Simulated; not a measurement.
# NbGe2P4 monolayer in a perpendicular field

What dipole does a perpendicular field induce in the NbGe2P4 monolayer? A positive field points along +c.

Method: plane-wave DFT, PBE-D3(BJ), built-in PAW.

## 1. The structure

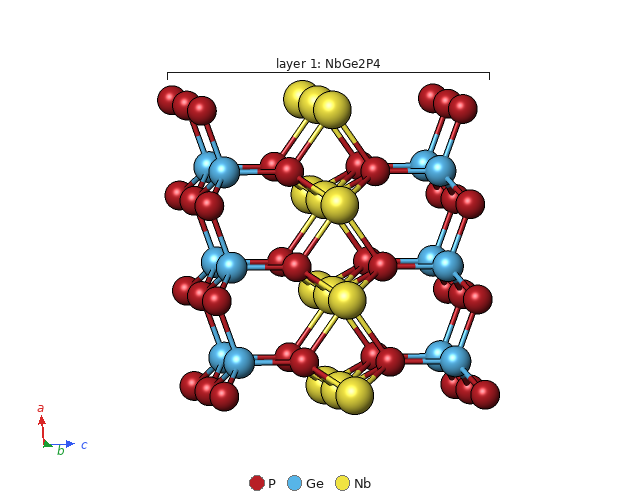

The starting structure, seen from the side, with the c axis across the page (phosphorus red, germanium blue, niobium yellow). 3×2×1 cells are drawn. Bonds to atoms that aren't drawn are left out. Some periodic images of atoms are drawn too.

The cell holds 7 atoms: 4 P, 2 Ge and 1 Nb. Cell: a = 3.580 Å, b = 3.580 Å, c = 48.611 Å, α = 90.0°, β = 90.0°, γ = 120.0°. Vacuum lies along c.

## 2. Relaxation

The starting cell is a guess, so the in-plane lattice and the atoms are relaxed first, with the slab cut off from its images along the normal.

input.yaml

```yaml
crystal:
  lattice:
    - [3.58, 0.0, 0.0]
    - [-1.79, 3.1003709455, 0.0]
    - [0.0, 0.0, 48.6113029368]
  atoms:
    - { symbol: P, position: [0.0, 0.0, 0.4093698131] }
    - { symbol: Ge, position: [0.3333333333, 0.6666666667, 0.4248717487] }
    - { symbol: P, position: [0.3333333333, 0.6666666667, 0.470128713] }
    - { symbol: Nb, position: [0.0, 0.0, 0.5], spin: 1.0 }
    - { symbol: P, position: [0.3333333333, 0.6666666667, 0.529871287] }
    - { symbol: Ge, position: [0.3333333333, 0.6666666667, 0.5751282513] }
    - { symbol: P, position: [0.0, 0.0, 0.5906301869] }
  periodic: [true, true, false]
magnetization:
  spin_polarized: true
kpoints:
  mp_grid: { grid: [12, 12, 1] }
hamiltonian:
  xc: pbe
  dispersion: d3bj
scf:
  occupations: { method: fermi_dirac, width: 0.05 }
  convergence: { dr2_threshold: 1.0e-09 }
relax:
  f_tol: 0.004
  max_steps: 90
  cell: {}
output:
  write_potential: true
  write_density: true
  volumetric_format: npy
```

Started as:

```bash
$ dft run input.yaml --threads 4 --pin off --max-ram 6144MiB --backend cpu --events-out ev --progress --plain --runs-dir out
```

Numbers of over 12 decimals in the logs are rounded to 6 here.

The program printed:

```text
Warning: relax.cell: scf.convergence.dr2_threshold = 1e-9 eV is looser than the 1.97815484972e-10 eV advised for a relaxation that steers and ends on the stress (1e-10 eV for each atom of the cell: 7, times the square of relax.cell.stress_2d_tol = 0.05 N/m over 18.8 Å (the atoms' height at the walk's start and 5 Å past either face), 2.658e-2 GPa, over a crystal's default 0.05). What an SCF threshold leaves in a stress goes as its square root, and in the free energy as the threshold itself, and one threshold admits the most on a small cell: [figures from the program's tests cut] Set scf.convergence.dr2_threshold to 1.97815484972e-10 eV or tighter. [rest of the remark cut]
Engine: dft, x86_64-unknown-linux-gnu
Pseudopotentials: kind: paw
Pseudopotential: P, paw, valence charge 5, recommended cutoff 420 eV (normal), P.paw
Pseudopotential: Ge, paw, valence charge 14, recommended cutoff 420 eV (normal), Ge.paw
Pseudopotential: Nb, paw, valence charge 13, recommended cutoff 420 eV (normal), Nb.paw
Functional definition: PBE
  parameter kappa = 0.804
  parameter beta = 0.066725
  exchange = pbe_x(kappa = kappa, mu = beta*pi^2/3)
  correlation = pbe_c(beta = beta)
Crystal: 7 atoms, lattice volume = 539.553 Å³
Basis set: ecut = 420 eV, 10345 PW (Γ), exchange–correlation on 48×48×720 points (8 copies of the dense FFT grid, shifted against one another)
Bands: 38, of which v1, the nominal top of the filled ones, is band 31 counted from 1 (30 counted from 0)
Symmetry: 12 space group operations
Space group: P-6m2 (ITA 187), of the structure as read, at distance tolerance 8.1e-5 Å
Magnetic group: BNS 187.209 (UNI 1439), of the structure as read, at distance tolerance 8.1e-5 Å
k-points: 19 of 144 (time reversal used)
Non-local potential: P, projectors of the file, l = 0: 2, l = 1: 2, l = 2: 2
Non-local potential: Ge, projectors of the file, l = 0: 2, l = 1: 2, l = 2: 3, l = 3: 1
Non-local potential: Nb, projectors of the file, l = 0: 3, l = 1: 2, l = 2: 2, l = 3: 1
PAW form: soft (Blöchl's): semilocal exchange-correlation on the pseudo side does not see the compensation charge
PAW one-centre angular grid: P, 110 points (default); XC on 64 Gauss nodes
PAW one-centre angular grid: Ge, 590 points (default); XC on 64 Gauss nodes
PAW one-centre angular grid: Nb, 590 points (default); XC on 64 Gauss nodes
Initial density: superposition of atomic densities (neutral atoms: chi_scale 0, normalization atom)
Starting moments: Σ|m| = 1 μB on 1 of 7 sites
Initial wavefunctions: pseudopotential atomic-orbital guess
Functional: x = pbe(κ = 0.804, μ = 0.219515), c = pbe(β = 0.066725)
SCF iter   1: F=—  HF=-16168.932863 eV  |F-HF|=—  |Δ(HF+E_count)|=         —  Δρ=1.57e-2 (↑1.57e-2 ↓1.40e-2)  dr2=6.90e0  dr2_m=3.55e-2  M=0.593 μB ∫|m|=0.728 μB  β_m=0.30  ethr=3.10e-3  ⟨swp⟩=16.6  Hψ=10275  notcnv=0  defer=2
Mixer restart at iter 1: flushing history
preconditioner: auto → LDOS  [metal: Δε(μ)=0.030 eV  Ē_g=8.503 eV  σ=0.050 eV  W_gap=0.15  n_scr=28 (ndim 8)  ℏωp=9.2 eV  f_vac=0.732  D(μ)=1.93/eV (n_scr^D=12)]
spin=Collinear: LDOS preconditioning applied to the charge; magnetization (m = ρ↑ − ρ↓) channel mixes plain (no charge-response kernel on spin).
SCF iter   2: F=—  HF=-16167.810554 eV  |F-HF|=—  |Δ(HF+E_count)|=    1.12e0  Δρ=9.73e-3 (↑9.73e-3 ↓8.70e-3)  dr2=2.05e0  dr2_m=1.89e-2  M=0.560 μB ∫|m|=0.689 μB  β_m=0.48  ethr=3.10e-3  ⟨swp⟩=3.9  Hψ=3241  notcnv=0  defer=74
SCF iter   3: F=—  HF=-16167.544684 eV  |F-HF|=—  |Δ(HF+E_count)|=   2.66e-1  Δρ=2.71e-3 (↑2.71e-3 ↓2.67e-3)  dr2=7.47e-2  dr2_m=3.65e-3  M=0.490 μB ∫|m|=0.599 μB  β_m=0.65  ethr=3.10e-3  ⟨swp⟩=3.3  Hψ=2867  notcnv=0  defer=74
SCF iter   4: F=—  HF=-16167.581452 eV  |F-HF|=—  |Δ(HF+E_count)|=         —  Δρ=1.59e-3 (↑1.59e-3 ↓1.13e-3)  dr2=7.49e-3  dr2_m=8.46e-3  M=0.285 μB ∫|m|=0.363 μB  β_m=0.65  ethr=1.23e-4  ⟨swp⟩=3.7  Hψ=3767  notcnv=0  defer=64
SCF iter   5: F=—  HF=-16167.583436 eV  |F-HF|=—  |Δ(HF+E_count)|=   1.98e-3  Δρ=8.98e-4 (↑8.87e-4 ↓8.98e-4)  dr2=2.31e-4  dr2_m=3.86e-3  M=0.209 μB ∫|m|=0.271 μB  β_m=0.83  ethr=1.23e-5  ⟨swp⟩=3.0  Hψ=3025  notcnv=0  defer=64
SCF iter   6: F=—  HF=-16167.588043 eV  |F-HF|=—  |Δ(HF+E_count)|=   4.61e-3  Δρ=4.31e-4 (↑4.31e-4 ↓4.06e-4)  dr2=1.99e-3  dr2_m=6.67e-4  M=0.085 μB ∫|m|=0.114 μB  β_m=0.73  ethr=3.79e-7  ⟨swp⟩=5.1  Hψ=4753  notcnv=0  defer=64
SCF iter   7: F=—  HF=-16167.588363 eV  |F-HF|=—  |Δ(HF+E_count)|=   3.20e-4  Δρ=1.39e-4 (↑1.18e-4 ↓1.39e-4)  dr2=2.34e-4  dr2_m=6.15e-5  M=0.031 μB ∫|m|=0.042 μB  β_m=0.77  ethr=3.79e-7  ⟨swp⟩=3.7  Hψ=3396  notcnv=0  defer=64
SCF iter   8: F=—  HF=-16167.588547 eV  |F-HF|=—  |Δ(HF+E_count)|=   1.84e-4  Δρ=6.52e-5 (↑5.81e-5 ↓6.52e-5)  dr2=5.25e-5  dr2_m=1.50e-5  M=0.015 μB ∫|m|=0.020 μB  β_m=0.78  ethr=3.79e-7  ⟨swp⟩=3.0  Hψ=3111  notcnv=0  defer=64
SCF iter   9: F=—  HF=-16167.588608 eV  |F-HF|=—  |Δ(HF+E_count)|=   6.02e-5  Δρ=2.23e-5 (↑2.15e-5 ↓2.23e-5)  dr2=2.57e-6  dr2_m=1.90e-6  M=0.005 μB ∫|m|=0.006 μB  β_m=0.74  ethr=8.60e-8  ⟨swp⟩=2.8  Hψ=2880  notcnv=0  defer=64
SCF iter  10: F=—  HF=-16167.588613 eV  |F-HF|=—  |Δ(HF+E_count)|=   5.09e-6  Δρ=6.59e-6 (↑6.59e-6 ↓5.57e-6)  dr2=8.35e-7  dr2_m=1.06e-7  M=0.001 μB ∫|m|=0.001 μB  β_m=0.69  ethr=4.22e-9  ⟨swp⟩=3.9  Hψ=3746  notcnv=0  defer=64
SCF iter  11: F=—  HF=-16167.588613 eV  |F-HF|=—  |Δ(HF+E_count)|=   3.24e-7  Δρ=2.02e-6 (↑2.02e-6 ↓1.76e-6)  dr2=2.12e-8  dr2_m=8.96e-9  M=0.000 μB ∫|m|=0.000 μB  β_m=0.80  ethr=1.37e-9  ⟨swp⟩=2.9  Hψ=2953  notcnv=0  defer=64
SCF iter  12: F=—  HF=-16167.588613 eV  |F-HF|=—  |Δ(HF+E_count)|=   1.20e-7  Δρ=3.91e-7 (↑3.87e-7 ↓3.91e-7)  dr2=1.27e-9  dr2_m=4.94e-10  M=0.000 μB ∫|m|=0.000 μB  β_m=0.84  ethr=3.48e-11  ⟨swp⟩=3.7  Hψ=3686  notcnv=0  defer=64
SCF iter  13: F=-16167.588613 eV  HF=-16167.588613 eV  |F-HF|=1.36e-9  |Δ(HF+E_count)|=   1.23e-8  Δρ=9.98e-8 (↑9.98e-8 ↓7.86e-8)  dr2=2.11e-10  dr2_m=2.68e-11  M=-0.000 μB ∫|m|=0.000 μB  ethr=1.64e-12  ⟨swp⟩=8.5  Hψ=11361  notcnv=0
WARN: the starting moments were not kept: the SCF closed with an absolute magnetisation of 1.8e-5 μB, where they sum to 1 μB in size (1 site). That is at most 0.1 of that sum. Measured as dr2_m measures the in/out step, that magnetisation stands 2.3e-11 eV from none, at or under the dr2_threshold of 1.0e-9 eV: it is no larger than a step whose dr2_m would equal this threshold. The system may hold no moment; this SCF  [...]
SCF 1 converged in 13 iterations: F = -16167.588613 eV  dr2 = 2.11e-10
[...]
relax step   4: F+E_penalty+E_count = -16168.86850191 eV  Δ(F+E_penalty+E_count) = -1.139e-2 eV  max|allowed force component| = 1.043e-1 eV/Å  Δτ_max = 0.0393 Å  P = -0.017 N/m  Ω = 535.659 Å³  energy of the carried Pulay correction = +1.767e-4 eV  fix = [c, alpha, beta]  reactions: c +0.000 N/m  (9 SCF iters, accepted)
[...]
relax step   5: F+E_penalty+E_count = -16168.86895727 eV  Δ(F+E_penalty+E_count) = -4.554e-4 eV  max|allowed force component| = 4.351e-2 eV/Å  Δτ_max = 0.0091 Å  P = +0.133 N/m  Ω = 535.429 Å³  energy of the carried Pulay correction = +1.872e-4 eV  fix = [c, alpha, beta]  reactions: c +0.000 N/m  (8 SCF iters, accepted)
[...]
relax step   6: F+E_penalty+E_count = -16168.86916453 eV  Δ(F+E_penalty+E_count) = -2.073e-4 eV  max|allowed force component| = 4.419e-3 eV/Å  Δτ_max = 0.0047 Å  P = +0.044 N/m  Ω = 535.845 Å³  energy of the carried Pulay correction = +1.682e-4 eV  fix = [c, alpha, beta]  reactions: c +0.000 N/m  (8 SCF iters, accepted)
[...]
relax step   7: F+E_penalty+E_count = -16168.86916350 eV  Δ(F+E_penalty+E_count) = +1.033e-6 eV  max|allowed force component| = 3.000e-4 eV/Å  Δτ_max = 0.0002 Å  P = +0.004 N/m  Ω = 535.988 Å³  energy of the carried Pulay correction = +1.617e-4 eV  fix = [c, alpha, beta]  reactions: c +0.000 N/m  (6 SCF iters, accepted)
Initial wavefunctions: pseudopotential atomic-orbital guess (no wavefunctions were taken with the density)
iter 1 solved again at ethr=8.65e-8 eV; its pass at ethr=3.10e-3 eV (dr2=5.28e-5 eV) is discarded
SCF iter   1: F=—  HF=-16168.868992 eV  |F-HF|=—  |Δ(HF+E_count)|=         —  Δρ=1.57e-6 (↑1.57e-6 ↓1.57e-6)  dr2=7.82e-9  dr2_m=8.71e-11  M=-0.000 μB ∫|m|=0.000 μB  β_m=0.65  ethr=8.65e-8  ⟨swp⟩=6.7  Hψ=17470  notcnv=0
eigensolver tolerance schedule: the retry pair's looser diagonalisation over-reported the residual by 6750.12 of it (diagonalisation noise at 0.23 of the residual, at the tolerance the schedule requests for it); recorded, not acted on — ethr = c·dr2/N_el stays at c = 1.0e-1
spin=Collinear: LDOS preconditioning applied to the charge; magnetization (m = ρ↑ − ρ↓) channel mixes plain (no charge-response kernel on spin).
SCF iter   2: F=—  HF=-16168.869022 eV  |F-HF|=—  |Δ(HF+E_count)|=   3.05e-5  Δρ=6.93e-7 (↑6.93e-7 ↓6.89e-7)  dr2=4.00e-9  dr2_m=4.82e-11  M=-0.000 μB ∫|m|=0.000 μB  β_m=0.49  ethr=1.28e-11  ⟨swp⟩=5.8  Hψ=5625  notcnv=0
SCF iter   3: F=—  HF=-16168.869022 eV  |F-HF|=—  |Δ(HF+E_count)|=   2.02e-9  Δρ=3.22e-7 (↑3.22e-7 ↓3.15e-7)  dr2=4.58e-10  dr2_m=3.18e-11  M=-0.000 μB ∫|m|=0.000 μB  β_m=0.56  ethr=6.55e-12  ⟨swp⟩=2.0  Hψ=2397  notcnv=0
SCF iter   4: F=-16168.869022 eV  HF=-16168.869022 eV  |F-HF|=6.29e-10  |Δ(HF+E_count)|=   2.38e-9  Δρ=7.13e-8 (↑7.13e-8 ↓5.18e-8)  dr2=9.93e-11  dr2_m=6.98e-12  M=-0.000 μB ∫|m|=0.000 μB  ethr=1.00e-12  ⟨swp⟩=12.8  Hψ=12120  notcnv=0
the starting moments were not kept: the SCF closed with an absolute magnetisation of 1.9e-5 μB, where they sum to 1 μB in size (1 site). That is at most 0.1 of that sum. Measured as dr2_m measures the in/out step, that magnetisation stands 4.9e-11 eV from none, at or under the dr2_threshold of 1.0e-9 eV: it is no larger than a step whose dr2_m would equal this threshold.
SCF 8 converged in 4 iterations: F = -16168.869022 eV  dr2 = 9.93e-11
relax step   8: F+E_penalty+E_count = -16168.86902242 eV  Δ(F+E_penalty+E_count) = +1.411e-4 eV  max|allowed force component| = 2.962e-4 eV/Å  Δτ_max = 0.0000 Å  P = -0.001 N/m  Ω = 535.988 Å³  fix = [c, alpha, beta]  reactions: c +0.000 N/m  stress off target by 9.89e-4 N/m on what of the cell is left free  SCF on the basis re-selected at this cell (its energy is not comparable with the rows above)  (4 SCF iters)
basis re-selected at this cell: Δ(F+E_penalty+E_count) = +1.411e-4 eV, ΔP = -0.004 N/m vs the last step (what re-selecting the basis moved, of the pressure what is left beyond the Pulay correction that the steps carried, after the strain that the cell walked since its last selection, with what the two solves' SCF thresholds leave and, on support functions, any second-order correction that the steps lacked; it is no m [...]
SCF converged after 4 iterations
Magnetization: -0.0000 μB (30.5000 up, 30.5000 down)
Absolute magnetization: 0.0000 μB (∫|ρ↑−ρ↓|, with the PAW one-centre terms)
Spin contamination: 0.0000 ħ² per cell (⟨S²⟩ above its minimum at these occupations)
Per-site moments (μB) at R_I (Å): [(-1.0776714284981497e-7, 0.959108), (-1.9346831816598755e-7, 0.959079), (5.792975573007848e-7, 0.959079), (-9.049321305628216e-6, 1.036739), (5.792975572678677e-7, 0.959079), (-1.9346831821513222e-7, 0.959079), (-1.0776714269528186e-7, 0.959108)]
Free energy (F): -16168.869022 eV
Harris-Foulkes:  -16168.869022 eV  (|F-HF|=6.29e-10)
Internal energy: -16168.850283 eV  (E = F + TS)
E sigma→0 (E₀):  -16168.859653 eV
Entropy (-TS):   -0.018739 eV (-2.677 meV/atom)
Fermi energy:    -5.493438 eV
--- Per-component energies (eV) ---
  E_band       = -1279.360007
  E_kinetic    = 898.284931
  E_local      = -261117.462527  (includes V_loc(G=0)·N_el)
  E_nonlocal   = 1094.185454
  E_hartree    = 129598.190616
  E_xc         = -572.475324
  E_vxc        = -584.994198  (∫ρ·V_xc dr)
  E_paw        = -9392.026281  (= ΣΔE_a)
  E_vpaw       = -765.758316  (= ΣTr[D̂ρ^β])
  E_aug_tail   = 0.000649  (compensation charges beyond the density's cutoff)
  E_ewald      = 123324.832307
  E_disp       = -2.380108  (pairwise vdW)
  E_smearing   = -0.018739  (= −TS)
  E_closure    = -0.000000  (closes the sum)
  Σ components = -16168.869022   (vs F -16168.869022, Δ=0.00e0)
--- Forces (eV/Å), atoms counted from 1 ---
  atom   1  P      0.00000000     0.00000000    -0.00014269
  atom   2  Ge     0.00000000    -0.00000000     0.00006441
  atom   3  P      0.00000000     0.00000000     0.00029620
  atom   4  Nb     0.00000000     0.00000000    -0.00000000
  atom   5  P      0.00000000     0.00000000    -0.00029620
  atom   6  Ge    -0.00000000    -0.00000000    -0.00006441
  atom   7  P      0.00000000     0.00000000     0.00014269
  max |Σ_I F_I| component: 7.96e-16 eV/Å
--- 2D stress c σ (N/m, compression-positive) ---
       -0.000989       0.000000       0.000000
        0.000000      -0.000989       0.000000
        0.000000       0.000000       0.000000
  P = ½ c Tr σ = -0.0010 N/m
--- Band table (eV; the first three rows and the last of 38) ---
  k-point 0 ↑: bands = [... 27 lower, -5.9695, -5.8152, -5.8152, -5.0288, -2.8842, -2.7609, -2.4553, -2.4553, ... 3 higher]
  k-point 1 ↑: bands = [... 27 lower, -6.1556, -5.9741, -5.9322, -5.0054, -2.7165, -2.6095, -2.2639, -2.2249, ... 3 higher]
  k-point 2 ↑: bands = [... 27 lower, -6.5499, -6.3297, -6.0668, -5.1639, -3.0535, -3.0183, -2.2172, -2.2099, ... 3 higher]
  k-point 18 ↓: bands = [... 27 lower, -7.7435, -6.8102, -6.0929, -4.7767, -3.8979, -3.8810, -3.1568, -2.6508, ... 3 higher]
  the weakly bound empty levels are not read free of the cell's end (no_gap_told)
--- Relaxed structure (7 steps of the walk, 7 accepted, 1 SCFs on fresh bases) ---
  F+E_penalty+E_count = -16168.86902242 eV   max|allowed force component| = 2.962e-4 eV/Å   (the final SCF, on the basis selected at the relaxed cell)
  cell:  # Å, volume = 535.9880 Å³
    - [3.568154, 0, 0.0]
    - [-1.784077, 3.090112, 0.0]
    - [0.0, 0.0, 48.6113029368]
  atoms:
    - { symbol: P, position: [1.0573552618554996e-17, -5.135725556199062e-17, 0.400376] }
    - { symbol: Ge, position: [0.333333, 0.666667, 0.422554] }
    - { symbol: P, position: [0.333333, 0.666667, 0.470383] }
    - { symbol: Nb, position: [1.0573552618554996e-17, -5.135725556199062e-17, 0.5] }
    - { symbol: P, position: [0.333333, 0.666667, 0.529617] }
    - { symbol: Ge, position: [0.333333, 0.666667, 0.577446] }
    - { symbol: P, position: [1.0573552618554996e-17, -5.135725556199062e-17, 0.599624] }
```

Elapsed: 2.3 min, on 4 threads of Intel Xeon Platinum 8488C (Sapphire Rapids), shared host; peak memory 1.3 GiB.

Relaxation path:

| step | energy less that of the first step (eV) | largest force component (eV/Å) | volume (Å³) |
| --- | --- | --- | --- |
| 1 | 0.0000 | 3.1593 | 539.55 |
| 2 | -1.0406 | 1.1978 | 538.57 |
| 3 | -1.2685 | 0.2947 | 535.26 |
| 4 | -1.2799 | 0.1043 | 535.66 |
| 5 | -1.2803 | 0.0435 | 535.43 |
| 6 | -1.2806 | 0.0044 | 535.85 |
| 7 | -1.2805 | 0.0003 | 535.99 |
| 8* | -1.2804 | 0.0003 | 535.99 |

Relaxation steps marked * repeat the geometry before them on a plane-wave basis chosen anew for their cell, so energy and pressure can jump there.

The run keeps the 12 symmetry operations that it works with, so distortions that break them were not tested.

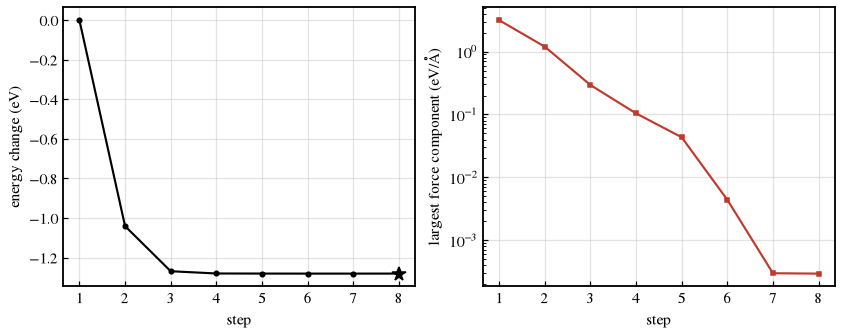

Energy and largest force along the relaxation. Stars mark steps on a basis chosen anew.

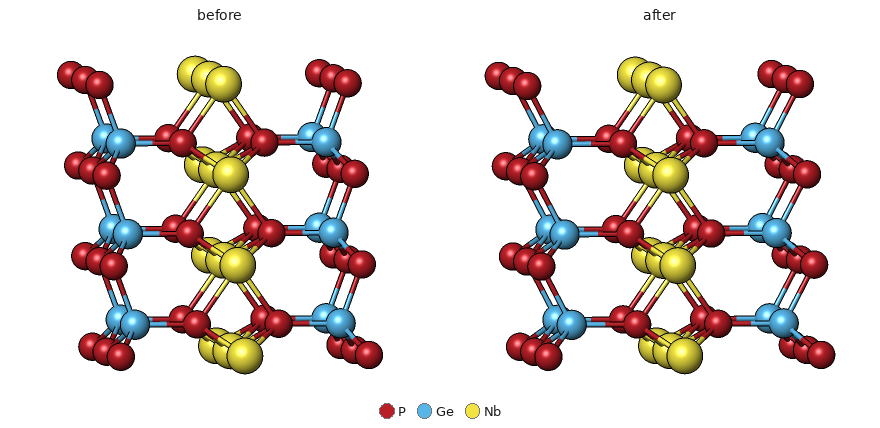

The structure before and after the relaxation, drawn at the same scale. Bonds to atoms that aren't drawn are left out.

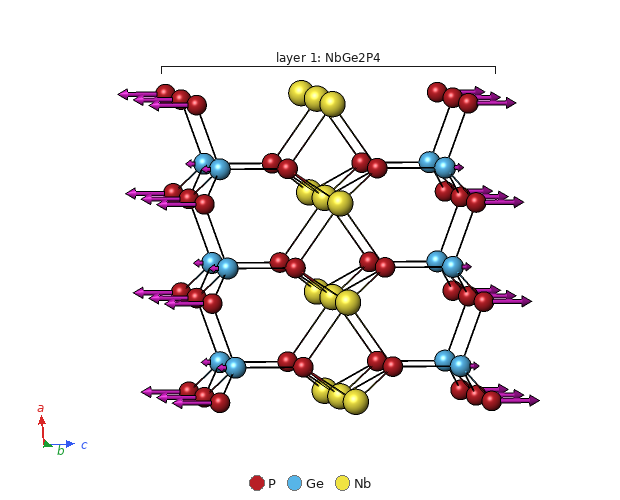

Displacements in the relaxation, exaggerated, measured against the changing cell; the longest in the cell stands for 0.44 Å. Bonds to atoms that aren't drawn are left out. 3×2×1 cells are drawn. Some periodic images of atoms are drawn too.

```
cell as run  before  after  change
      a (Å)   3.580  3.568  -0.3 %
      b (Å)   3.580  3.568  -0.3 %
```

The atoms that moved most (Å, along periodic axes as changes of fractional coordinates times the final cell, across vacuum about the mean position):

| atom | dx | dy | dz | length |
| --- | --- | --- | --- | --- |
| P1 | 0.000 | 0.000 | -0.437 | 0.437 |
| P7 | 0.000 | 0.000 | 0.437 | 0.437 |
| Ge6 | 0.000 | 0.000 | 0.113 | 0.113 |
| Ge2 | 0.000 | 0.000 | -0.113 | 0.113 |
| P5 | 0.000 | 0.000 | -0.012 | 0.012 |
| P3 | 0.000 | 0.000 | 0.012 | 0.012 |

The relaxed structure:

```cif
data_structure
_symmetry_space_group_name_H-M 'P 1'
_symmetry_Int_Tables_number 1
_cell_length_a 3.5682
_cell_length_b 3.5682
_cell_length_c 48.6113
_cell_angle_alpha 90.000
_cell_angle_beta 90.000
_cell_angle_gamma 120.000
_cell_volume 535.99
loop_
_atom_site_label
_atom_site_type_symbol
_atom_site_fract_x
_atom_site_fract_y
_atom_site_fract_z
_atom_site_occupancy
P1 P 0.00000 0.00000 0.40038 1
Ge2 Ge 0.33333 0.66667 0.42255 1
P3 P 0.33333 0.66667 0.47038 1
Nb4 Nb 0.00000 0.00000 0.50000 1
P5 P 0.33333 0.66667 0.52962 1
Ge6 Ge 0.33333 0.66667 0.57745 1
P7 P 0.00000 0.00000 0.59962 1
```

This step gave:

* energy at zero smearing: -16168.8597 eV

The lattice constant a goes from 3.580 to 3.568 Å.

[end of part 1 of 2]

[Logs are printed without paths, hosts, clocks, repeated set-up lines and the standing remarks that a program may print on its own settings, such as how far it seeks lower states.]

[Hosts, paths, dates, database ids (printed as entryN), source tags and the programs' standing remarks are cut or masked in the printed files.]

[Maps of the electrostatic potential energy from the program leave out the sawtooth potential of an applied field or a dipole correction, so their vacuum need not be flat; planar profiles and work functions include it.]
